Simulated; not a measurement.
## AlN (honeycomb bilayer): band edges against the vacuum level

Aim: where the band edges of AlN (honeycomb bilayer) lie below the vacuum, level by level.

Main program and level: unnamed code; density functionals and G0W0, plane waves, PAW, Coulomb interaction cut off across the vacuum.

## Step 1: The structure

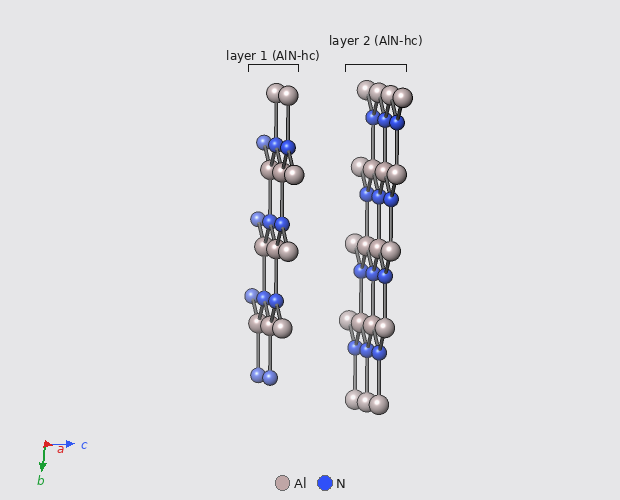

Start, viewed from the side, with the c axis across the page; aluminium light grey, nitrogen blue. 2×3×1 cells are drawn. Some periodic images of atoms are drawn too.

The cell holds 4 atoms: 2 Al and 2 N. Its edges and angles: a = 3.119 Å, b = 3.119 Å, c = 30.400 Å, α = 90.0°, β = 90.0°, γ = 120.0°. Regions: layer 1 (AlN-hc), 2 atoms (1 Al and 1 N); layer 2 (AlN-hc), 2 atoms (1 Al and 1 N). Vacuum lies along c.

The structure was relaxed with PBE-D3(BJ). The runs that relaxed it are not among those shown. The Coulomb interaction is cut off across the vacuum.

## Step 2: PBE, 9×9×1 mesh

The cheap functional maps the bands first; the places of the edges decide which points the dearer methods must see.

This step: DFT, PBE, plane waves, PAW; PAW set soft_1.

Input file input.yaml:

```yaml
crystal:
  lattice:
    - [3.1192292217, 0.0, 0.0]
    - [-1.5596146108, 2.7013317462, 0.0]
    - [0.0, 0.0, 30.4]
  atoms:
    - { symbol: Al, position: [0.3333333333, 0.6666666667, 0.4410943221] }
    - { symbol: "N", position: [0.6666666667, 0.3333333333, 0.4407651206] }
    - { symbol: Al, position: [0.3333333333, 0.6666666667, 0.5589056779] }
    - { symbol: "N", position: [0.0, 0.0, 0.5592348794] }
  periodic: [true, true, false]
kpoints:
  mp_grid: { grid: [9, 9, 1] }
  band_path:
    path:
      - [0, 0, 0]
      - [0.5, 0, 0]
      - [0.3333333333333, 0.3333333333333, 0]
      - [0, 0, 0]
    npoints: 10
hamiltonian:
  xc: pbe
  pseudopotentials: { kind: paw, paw: { folder: soft_1 } }
scf:
  occupations: { method: fermi_dirac, width: 0.02 }
  n_extra_bands: 5
output:
  eigenvalues: true
  write_density: true
  write_potential: true
  elf: true
  volumetric_format: npy
```

Launch:

```bash
> dft run input.yaml --threads 4 --pin off --max-ram 17510MiB --backend cpu --events-out ev --progress --plain --runs-dir out
```

Numbers of over 12 decimals in the logs are rounded to 6 here.

The log of the run:

```text
scf.n_extra_bands = 5 over 8 filled bands (N_el = 16.0): the run solves 13 bands
Engine: dft, aarch64-unknown-linux-gnu
Pseudopotentials: kind: paw
Pseudopotential: Al, paw, valence charge 3, recommended cutoff 420 eV (normal), soft_1/Al.paw
Pseudopotential: N, paw, valence charge 5, recommended cutoff 420 eV (normal), soft_1/N.paw
Functional definition: PBE
  parameter kappa = 0.804
  parameter beta = 0.066725
  exchange = pbe_x(kappa = kappa, mu = beta*pi^2/3)
  correlation = pbe_c(beta = beta)
Crystal: 4 atoms, lattice volume = 256.153 Å³
Basis set: ecut = 420 eV, 4973 PW (Γ)
Bands: 13, of which v1, the nominal top of the filled ones, is band 8 counted from 1 (7 counted from 0)
Symmetry: 12 space group operations
Space group: P-3m1 (ITA 164), of the structure as read, at distance tolerance 6.4e-5 Å
k-points: 12 of 81
Non-local potential: Al, projectors of the file, l = 0: 2, l = 1: 2, l = 2: 1
Non-local potential: N, projectors of the file, l = 0: 2, l = 1: 2, l = 2: 1
PAW form: soft (Blöchl's): semilocal exchange-correlation on the pseudo side does not see the compensation charge
PAW one-centre angular grid: Al, 110 points (default); XC on 64 Gauss nodes
PAW one-centre angular grid: N, 110 points (default); XC on 64 Gauss nodes
Initial density: superposition of atomic densities (neutral atoms: chi_scale 0, normalization atom)
Initial wavefunctions: pseudopotential atomic-orbital guess
Functional: x = pbe(κ = 0.804, μ = 0.219515), c = pbe(β = 0.066725)
SCF iter   1: F=—  HF=-1853.830141 eV  |F-HF|=—  |Δ(HF+E_count)|=         —  Δρ=8.39e-2  dr2=2.46e1  ethr=3.10e-3  ⟨swp⟩=12.3  Hψ=1698  notcnv=0
preconditioner: auto → none  [insulator: Δε(μ)=5.261 eV  Ē_g=14.077 eV  σ=0.020 eV  W_gap=1.00  n_scr=16 (ndim 8)  ℏωp=9.3 eV  f_vac=0.700  D(μ)=0.00/eV (n_scr^D=0)  ε∞_Penn≈1.4]
SCF iter   2: F=—  HF=-1848.290329 eV  |F-HF|=—  |Δ(HF+E_count)|=    5.54e0  Δρ=5.78e-2  dr2=6.59e0  ethr=3.10e-3  ⟨swp⟩=5.8  Hψ=660  notcnv=0  defer=12
SCF iter   3: F=—  HF=-1846.532470 eV  |F-HF|=—  |Δ(HF+E_count)|=    1.76e0  Δρ=1.29e-2  dr2=2.96e-1  ethr=3.10e-3  ⟨swp⟩=3.6  Hψ=484  notcnv=0  defer=12
SCF iter   4: F=—  HF=-1846.480643 eV  |F-HF|=—  |Δ(HF+E_count)|=   5.18e-2  Δρ=3.26e-3  dr2=6.55e-2  ethr=1.85e-3  ⟨swp⟩=5.0  Hψ=455  notcnv=0  defer=12
SCF iter   5: F=—  HF=-1846.464576 eV  |F-HF|=—  |Δ(HF+E_count)|=   1.61e-2  Δρ=1.56e-3  dr2=9.58e-3  ethr=4.10e-4  ⟨swp⟩=4.5  Hψ=330  notcnv=0  defer=12
SCF iter   6: F=—  HF=-1846.462210 eV  |F-HF|=—  |Δ(HF+E_count)|=   2.37e-3  Δρ=5.61e-4  dr2=1.28e-3  ethr=5.99e-5  ⟨swp⟩=3.4  Hψ=298  notcnv=0  defer=12
SCF iter   7: F=—  HF=-1846.461797 eV  |F-HF|=—  |Δ(HF+E_count)|=   4.13e-4  Δρ=5.00e-5  dr2=2.10e-5  ethr=8.03e-6  ⟨swp⟩=3.7  Hψ=308  notcnv=0  defer=12
SCF iter   8: F=—  HF=-1846.461795 eV  |F-HF|=—  |Δ(HF+E_count)|=   2.69e-6  Δρ=2.03e-5  dr2=2.42e-6  ethr=1.31e-7  ⟨swp⟩=3.2  Hψ=324  notcnv=0  defer=12
SCF iter   9: F=—  HF=-1846.461794 eV  |F-HF|=—  |Δ(HF+E_count)|=   4.88e-7  Δρ=4.74e-6  dr2=1.11e-7  ethr=1.51e-8  ⟨swp⟩=2.8  Hψ=245  notcnv=0  defer=12
SCF iter  10: F=-1846.461794 eV  HF=-1846.461794 eV  |F-HF|=1.19e-9  |Δ(HF+E_count)|=   1.67e-8  Δρ=6.68e-7  dr2=1.51e-9  ethr=6.25e-10  ⟨swp⟩=14.1  Hψ=1103  notcnv=0
SCF 1 converged in 10 iterations: F = -1846.461794 eV  dr2 = 1.51e-9
[...]
NSCF: frozen V_eff on 31 k-points
WARN: The output density's exchange-correlation potential varies sharply where the density is thin. Do not read a vacuum level from v_tot or v_xc, or from such a field of the output density. On a cell that repeats whose density bears no net charge and no dipole along the vacuum's axis use v_es (v_loc + v_h of the components); under efield.dipole_correction with no amplitude use v_es + v_field, which holds any externa [...]
SCF converged after 10 iterations
Free energy (F): -1846.461794 eV
Harris-Foulkes:  -1846.461794 eV  (|F-HF|=1.19e-9)
Internal energy: -1846.461794 eV  (E = F + TS)
E sigma→0 (E₀):  -1846.461794 eV
Fermi energy:    -4.099367 eV
--- Per-component energies (eV) ---
  E_band       = -161.637677
  E_kinetic    = 306.587948
  E_local      = -15605.909532  (includes V_loc(G=0)·N_el)
  E_nonlocal   = 90.426832
  E_hartree    = 7652.467200
  E_xc         = -194.835245
  E_vxc        = -209.360898  (∫ρ·V_xc dr)
  E_paw        = -1195.872029  (= ΣΔE_a)
  E_vpaw       = -48.315863  (= ΣTr[D̂ρ^β])
  E_aug_tail   = 0.001758  (compensation charges beyond the density's cutoff)
  E_ewald      = 7100.671275
  E_smearing   = -0.000000  (= −TS)
  E_closure    = 0.000000  (closes the sum)
  Σ components = -1846.461794   (vs F -1846.461794, Δ=0.00e0)
--- Band table (eV; the first three rows and the last of 12) ---
  k-point 0: bands = [... 4 lower, -6.0870, -6.0870, -6.0751, -6.0751, -2.8487, -1.3557 (-1.3557°), -0.1850 (-0.2067°), 0.2172, ... 1 higher]
  k-point 1: bands = [... 4 lower, -6.7331, -6.6367, -6.1901, -6.1648, -2.3674, -1.0314 (-1.0316°), 0.0290 (0.0127°), 0.5241, ... 1 higher]
  k-point 2: bands = [... 4 lower, -7.4722, -6.4672, -6.4286, -6.3860, -1.4453, -0.3652 (-0.3652°), 0.4083 (0.4066°), 1.3029, ... 1 higher]
  k-point 11: bands = [... 4 lower, -8.9810, -8.9810, -5.3898, -5.3898, -0.5847, 1.5028, 2.3532, 2.9325, ... 1 higher]
  ° read free of the cell's end (the report's vacuum.weakly_bound_levels)
```

Wall time 2.2 s (4 threads of Arm Neoverse V1, shared host); peak memory 0.48 GiB.

Reading the cycles: dr2 is the Hartree energy of the density residual (eV), the measure of convergence; HF is the Harris–Foulkes estimate of the energy, which meets the free energy F at convergence.

This step gave:

```
filled bands                    : 8
gap                             : 2.513 eV
valence top at                  : k = (0.300, 0.300, 0.000)
conduction bottom at            : Γ
least direct gap                : 3.226 eV
cell height                     : 30.40 Å
thickness between outer atoms   : 3.601 Å
ionisation potential (top face) : 5.362 eV
electron affinity (top face)    : 2.849 eV
```

The gap is indirect, with the least direct gap 0.71 eV higher.

Planar mean of the electrostatic potential energy against height above the sheet's middle:

| height above the sheet's middle (Å) | planar mean of the electrostatic potential energy (eV) |
| --- | --- |
| -6 | -4.0e-4 |
| -5 | -0.00594 |
| -4 | -0.0999 |
| -3 | -1.64 |
| -2 | -13.6 |
| -1 | -5.29 |
| 0 | -0.550 |
| 1 | -5.29 |
| 2 | -13.6 |
| 3 | -1.64 |
| 4 | -0.0999 |
| 5 | -0.00594 |
| 6 | -4.0e-4 |

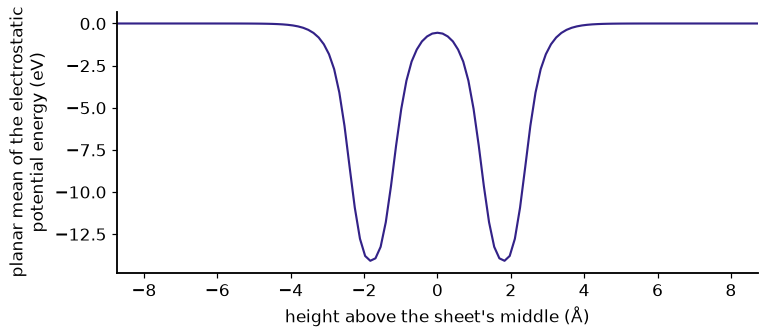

Planar mean of the electrostatic potential energy against height above the sheet's middle.

## Step 3: HSE06, 6×6×1 mesh

HSE06 mixes in a quarter of exact exchange at short range. Exchange couples all pairs of k points, which makes a full band path dear, so levels are read on the mesh and at chosen points.

This step: DFT, HSE06, plane waves, PAW; PAW set soft_1.

input.yaml, the sections that differ from step 2:

```yaml
kpoints:
  mp_grid: { grid: [6, 6, 1] }
  band_path:
    path:
      - [0.0, 0.0, 0.0]
      - [0.5, 0.0, 0.0]
      - [0.3333333333, 0.3333333333, 0.0]
      - [0.3, 0.3, 0.0]
    npoints: 1
hamiltonian:
  xc: hse06
  pseudopotentials: { kind: paw, paw: { folder: soft_1 } }
scf:
  occupations: { method: fixed }
  n_extra_bands: 5
# crystal, output: as in step 2
```

The log of the run:

```text
[...]
davidson cushion auto → on  (no smearing: the cushion is to keep the highest requested band from converging to the state above it; pin scf.eigensolver.cushion to override)
Crystal: 4 atoms, lattice volume = 256.153 Å³
Basis set: ecut = 420 eV, 4973 PW (Γ)
Bands: 13, of which v1, the nominal top of the filled ones, is band 8 counted from 1 (7 counted from 0)
[... 1 set-up line left out ...]
[...]
k-points: 7 of 36
[...]
SCF iter   1: F=—  HF=-1853.804124 eV  |F-HF|=—  |Δ(HF+E_count)|=         —  Δρ=8.46e-2  dr2=2.50e1  ethr=1.00e-1  ⟨swp⟩=5.7  Hψ=358  notcnv=0
[...]
SCF iter   7: F=-1846.447027 eV  HF=-1846.447046 eV  |F-HF|=1.93e-5  |Δ(HF+E_count)|=   7.62e-4  Δρ=5.62e-5  dr2=2.45e-5  ethr=1.34e-5  ⟨swp⟩=3.9  Hψ=262  notcnv=0  defer=5
SCF 1 stopped early in 7 iterations: F = -1846.447027 eV  dr2 = 2.45e-5
[...]
NSCF: frozen V_eff on 4 k-points
[...]
hybrid SCF converged: 2 outer / 8 inner (+7 warm-up), last move |dexx| = 1.60e-7 eV, tail = 8.46e-8 eV
Stability not checked: this state was not tested for a lower state beside it, because the functional holds exact exchange (a hybrid, or Hartree-Fock), whose exchange loop this test does not read (fock_operator; see scf.lower_state_search)
Free energy (F): -1847.170442 eV
Frozen-core exchange: fock
[...]
Internal energy: -1847.170442 eV  (E = F + TS)
E sigma→0 (E₀):  -1847.170442 eV
Fermi energy:    -6.124484 eV
[...]
--- Band table (eV; the first three rows and the last of 7) ---
  k-point 0: bands = [... 4 lower, -6.9298, -6.9298, -6.9153, -6.9153, -2.4580, -1.0026, -0.0240, 0.3561, ... 1 higher]
  k-point 1: bands = [... 4 lower, -8.2151, -7.5090, -7.1634, -7.1252, -1.5323, -0.3839, 0.4854, 0.9837, ... 1 higher]
  k-point 2: bands = [... 4 lower, -7.5762, -7.5533, -7.5157, -6.7010, -0.1514, 0.5594, 0.9174, 2.4608, ... 1 higher]
  k-point 6: bands = [... 4 lower, -10.0589, -10.0589, -6.1245, -6.1245, -0.0553, 2.1285, 3.0689, 3.4226, ... 1 higher]
  the weakly bound empty levels are not read free of the cell's end (exact_exchange)
```

It took 38 s on 4 threads; peak memory 2.4 GiB; 2.4 min of CPU time.

Numbers from this step:

* gap: 3.635 eV
* valence top at: k = (0.300, 0.300, 0.000)
* conduction bottom at: Γ
* least direct gap: 4.457 eV
* cell height: 30.40 Å
* thickness between outer atoms: 3.601 Å
* ionisation potential (top face): 6.093 eV
* electron affinity (top face): 2.458 eV
* exact-exchange fraction: 0.25

The gap stands +1.12 eV against PBE.

## Step 4: G0W0@PBE, 160 bands, 6×6×1 mesh

G0W0 replaces the xc potential by the self-energy, built once from these orbitals. Only a window of levels is corrected, while the sums run over the empty bands that the input names. This step takes PAW set soft_1 files.

This step: G0W0 on PBE, plane waves, PAW; PAW set soft_1.

Input file input.yaml:

```yaml
crystal:
  lattice:
    - [3.1192292217, 0.0, 0.0]
    - [-1.5596146108, 2.7013317462, 0.0]
    - [0.0, 0.0, 30.4]
  atoms:
    - { symbol: Al, position: [0.3333333333, 0.6666666667, 0.4410943221] }
    - { symbol: "N", position: [0.6666666667, 0.3333333333, 0.4407651206] }
    - { symbol: Al, position: [0.3333333333, 0.6666666667, 0.5589056779] }
    - { symbol: "N", position: [0.0, 0.0, 0.5592348794] }
  periodic: [true, true, false]
kpoints:
  mp_grid: { grid: [6, 6, 1] }
hamiltonian:
  xc: pbe
  pseudopotentials: { kind: paw, paw: { folder: soft_1 } }
scf:
  occupations: { method: fixed }
gw:
  n_empty_bands: 152
  ecut_chi: 41
  qp_bands: [v2, c2]
  qp_kpoints: band_edges
  screening: { model: contour_deformation }
```

The log of the run:

```text
[...]
Crystal: 4 atoms, lattice volume = 256.153 Å³
Basis set: ecut = 420 eV, 4973 PW (Γ)
Bands: 12, of which v1, the nominal top of the filled ones, is band 8 counted from 1 (7 counted from 0)
[... 1 set-up line left out ...]
[...]
k-points: 7 of 36
[...]
1    10     -0.7150    -4.1838    -2.1433    -7.2242  0.8398     0.1959     0.1821  root
[...]
6     7     -5.3885   -19.4870     3.0749   -15.6194  0.7598    -6.1939    -6.1812  root
     6     8     -5.3885   -19.4870     3.0749   -15.6194  0.7598    -6.1939    -6.1812  root
     6     9     -0.5841    -4.5005    -3.4290    -8.8845  0.8013     0.3881     0.3707  root
     6    10      1.5034    -4.2831    -3.5266    -8.9233  0.7887     2.6510     2.6168  root
[key lines of the parts left out:]
SCF converged after 9 iterations
Free energy (F): -1846.460301 eV
Fermi energy:    -5.388494 eV
```

The job ended after 13 s (4 threads; peak memory 0.77 GiB).

Numbers from this step:

* bands summed: 160
* plane waves in the screening matrix: 169
* G0W0 gap on the mesh: 4.149 eV
* k of the valence top: 0.3333, 0.3333, 0
* k of the conduction bottom: 0, 0, 0
* starting gap on the mesh: 2.540 eV
* least direct G0W0 gap on the computed points: 4.733 eV

The gap on the mesh goes from 2.54 eV to 4.15 eV, a correction of +1.61 eV. Between the two edge states, bare exchange in place of the xc potential would open the gap by 7.34 eV, and correlation takes back 5.73 eV. The start differs from the 2.51 eV found before because this mesh misses an edge.

## Step 5: G0W0@PBE, 385 bands, 6×6×1 mesh

Another rung: the empty bands reach about as high as the screening cutoff, so the two stay in balance.

input.yaml, as its differences from that of step 4:

```diff
@@ -18,5 +18,6 @@
   occupations: { method: fixed }
+  convergence: { dr2_threshold: 1.0e-10 }
 gw:
-  n_empty_bands: 152
-  ecut_chi: 41
+  n_empty_bands: 377
+  ecut_chi: 75.0
   qp_bands: [v2, c2]
```

The log of the run:

```text
[...]
Crystal: 4 atoms, lattice volume = 256.153 Å³
Basis set: ecut = 420 eV, 4973 PW (Γ)
Bands: 12, of which v1, the nominal top of the filled ones, is band 8 counted from 1 (7 counted from 0)
[... 1 set-up line left out ...]
[...]
k-points: 7 of 36
[...]
1    10     -0.7148    -4.1837    -2.2143    -7.2239  0.8380     0.1223     0.1111  root
[...]
6     7     -5.3882   -19.4870     2.8368   -15.6193  0.7521    -6.4410    -6.4190  root
     6     8     -5.3882   -19.4870     2.8368   -15.6193  0.7521    -6.4410    -6.4190  root
     6     9     -0.5838    -4.5005    -3.5501    -8.8843  0.8001     0.2626     0.2498  root
     6    10      1.5037    -4.2831    -3.6593    -8.9230  0.7862     2.5079     2.4842  root
[key lines of the parts left out:]
SCF converged after 11 iterations
Free energy (F): -1846.460301 eV
Fermi energy:    -5.388209 eV
```

Elapsed: 60 s, on 4 threads; peak memory 1.8 GiB; 3.9 min of CPU time.

Numbers from this step:

* bands summed: 385
* plane waves in the screening matrix: 367
* G0W0 gap on the mesh: 4.372 eV
* k of the valence top: 0.3333, 0.3333, 0
* k of the conduction bottom: 0, 0, 0
* starting gap on the mesh: 2.540 eV
* least direct G0W0 gap on the computed points: 4.997 eV

Against the run with 6×6×1 mesh, 152 empty bands, screening to 41 eV, PAW set soft_1 files, the gap moves by +0.22 eV.

## Step 6: Edges on one scale

Energies in eV below the vacuum level of the top face. Times are wall times on 4 threads of Arm Neoverse V1, shared host, good to a factor of about two.

```
              level   mesh  ionisation potential  electron affinity  difference   time
                PBE  9×9×1                  5.36               2.85        2.51  2.2 s
              HSE06  6×6×1                  6.09               2.46        3.64   38 s
G0W0@PBE, 160 bands  6×6×1                  6.18               2.03        4.15   13 s
G0W0@PBE, 385 bands  6×6×1                  6.42               2.05        4.37   60 s
```

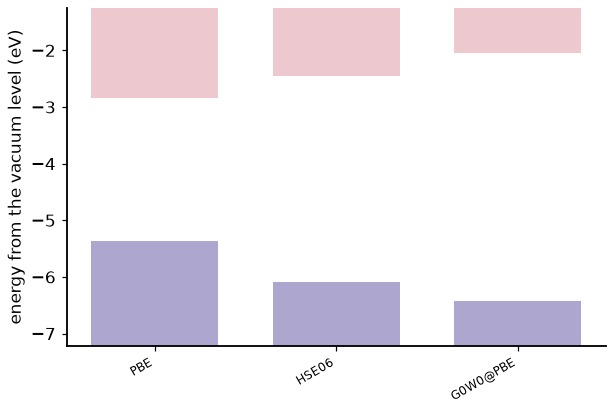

Valence (lower) and conduction (upper) bands against the vacuum level.

## Step 7: Results

| Property | Result |
| --- | --- |
| PBE | IP 5.36 eV, EA 2.85 eV |
| HSE06 | IP 6.09 eV, EA 2.46 eV |
| G0W0@PBE, 385 bands (short of the band limit) | IP 6.42 eV, EA 2.05 eV |
| estimated G0W0 limit | IP 6.59 eV, EA 2.06 eV |
| known limits | not at the basis limit; coarse mesh for a sheet |

**Reading.** From 160 to 385 bands the ionisation potential grows by +0.24 eV while the gap changes by +0.22 eV. A line in one over the bands estimates limits of 6.59 eV and 2.06 eV. Absolute G0W0 levels, the valence edge above all, usually converge more slowly with bands than the gap, and all values hold for this one mesh. The mesh in the plane is coarse for a sheet; gap and any exciton binding can still move on denser ones.

[Paths, hosts, dates, memory and timing lines, banners, echoed tables and standing remarks are left out of the program output.]

[Logs are printed without paths, hosts, clocks, repeated set-up lines and the standing remarks that a program may print on its own settings, such as how far it seeks lower states.]

[Runs of the session that timed out or met a known fault of the program may be left out.]

[Cells called generated may have been cut or substituted from an entry of the Crystallography Open Database or the Materials Project.]

[Hosts, paths, dates, database ids (printed as entryN), source tags and the programs' standing remarks are cut or masked in the printed files.]
